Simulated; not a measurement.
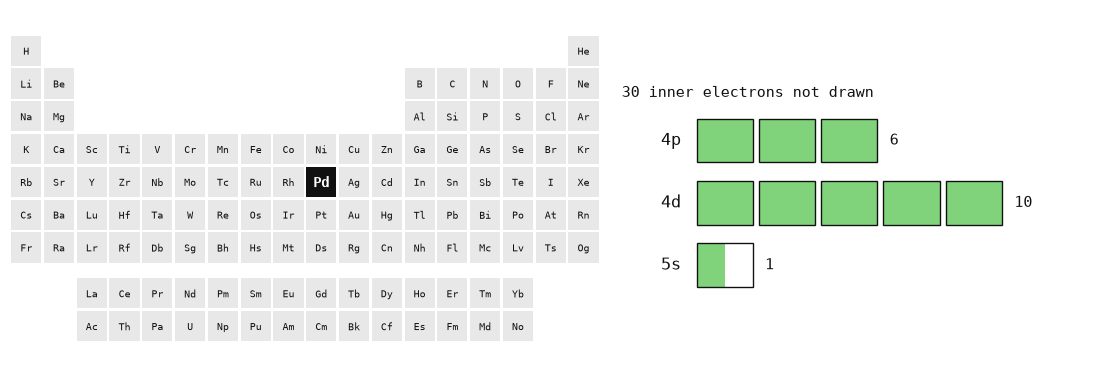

**Figure 1.** Left, the place of palladium in the periodic table; right, the outer shells as the input fills them: a box for each of the 2l + 1 orbitals, shaded by the share of the shell that is filled, with the electron count at the right.

## Atomic calculation, with input and output: Pd⁻

Pd⁻, configuration [Kr] 4d10 5s1. Level asked for: scalar-relativistic Kohn-Sham, BLYP, spin-polarised, spherical densities, point nucleus (a radial solver).

## Input file
```
Z 46
configuration [Kr] 4d10 5s1
relativity scalar-relativistic
functional b88,lyp
spin polarised
nucleus point
c 137.035999084
```

Energies in input and log are in hartree, lengths in bohr.

Hardware: 1 CPU thread, shared host.

## The program's output
```
1s      1   1.0000        -888.38111908
2s      1   1.0000        -129.79287462
2p      1   3.0000        -116.39357168
3s      1   1.0000         -23.48639985
3p      1   3.0000         -19.07999426
3d      1   5.0000         -12.07319365
4s      1   1.0000          -3.14899935
4p      1   3.0000          -1.88407025
1s      2   1.0000        -888.38146000
2s      2   1.0000        -129.83675749
2p      2   3.0000        -116.42718020
3s      2   1.0000         -23.51038043
3p      2   3.0000         -19.10714121
3d      2   5.0000         -12.11423432
4s      2   1.0000          -3.35882137
4p      2   3.0000          -2.10322492
4d      2   5.0000          -0.33941642
5s      2   0.0000          -0.23528337
Etot 1.0101510098469112e+39
Ekin 2.683678408034202e+19
Encl -2.446287604877023e+20
Eh 1.0101510098469547e+39
Exc -4.357309517987653e+25
err 1.5059563530239634e+28
it 24
```

## What the run reported

- outcome: not converged
- total energy: 1010151009846911203662685980205294551040.0000 hartree
- kinetic energy: 26836784080342020096.0000 hartree
- electron–nucleus energy: −244628760487702298624.0000 hartree
- Hartree energy: 1010151009846954724992192106855583973376.0000 hartree
- exchange–correlation energy: −43573095179876526924496896.0000 hartree
- SCF iterations: 24
- wall time: 0.57 s

## What went wrong

The run did not meet its convergence test in 24 iterations, so its last values are not results.
